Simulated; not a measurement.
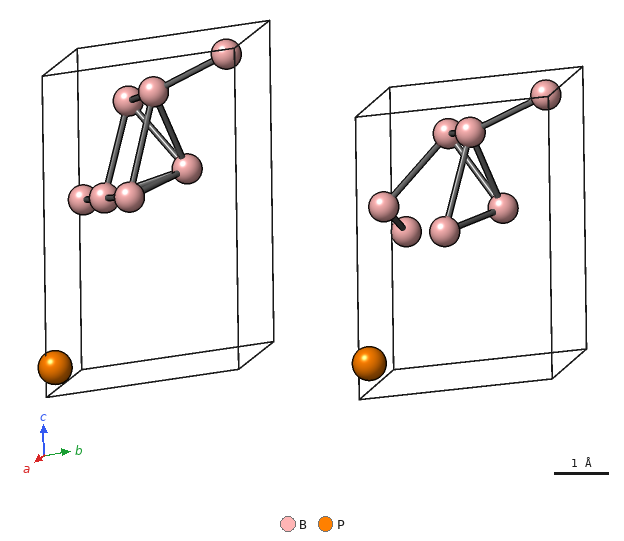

Two geometries of a crystal of B7P (a generated structure, set up in P1) (coarse preliminary run), drawn at one scale. One is the start of a relaxation, the other its converged end. The picture is a ball-and-stick view of the cell of the calculation, seen slightly off an axis.

Computed with an electronic-structure code, DFT PBE, scalar-relativistic, plane waves, PAW. Set-up: plane-wave cutoff 420 eV; k-point mesh 6 × 4 × 4; occupations gaussian; smearing width 0.1 eV; no spin polarisation; cell and atoms relaxed; force threshold 0.04 eV/Å; at most 70 steps.

Which geometry has the lower energy?

The right one is the relaxed one. The energy falls by 192 meV per atom in 14 accepted moves (16 points after the start). The largest force component goes from 0.59 to 0.011 eV/Å. Pressure: 1.22 GPa at the start and −0.09 GPa at the end. The line search rejected the trial step at point 12 of the run, counted from 0. At 1 point the geometry stayed and the basis and grid were re-selected for the new cell (energy shift of 0.6 meV per atom at most each time). The largest move relative to the cell is that of a B atom, 0.82 Å roughly along [0 −3 1]. Largest moves by element: B 0.82 Å, P 0.23 Å. The drawn cell changes as follows: a 3.093 → 3.126 Å (+1.1 %), b 4.361 → 4.364 Å (+0.1 %), c 6.180 → 5.430 Å (−12.1 %), α 76.5° → 78.4°, β 86.5° → 87.4°, γ 70.4° → 69.7°; the volume changes by −10.9 %. Among the contacts that change: B–B 3.143 → 2.249 Å, B–B 1.902 → 2.749 Å, B–P 2.788 → 1.943 Å, B–B 2.714 → 1.901 Å. New near contacts form: B–P (2.79 → 1.94 Å). Among the angles between lasting bonds that change: B–B–B 175.0° → 112.8°, B–B–B 105.4° → 63.9°, B–B–B 66.6° → 101.0°. The space group stays P1 (No. 1). The run took 2.7 min on 1 thread of Arm Neoverse V1 (shared host), peak memory 0.34 GiB.
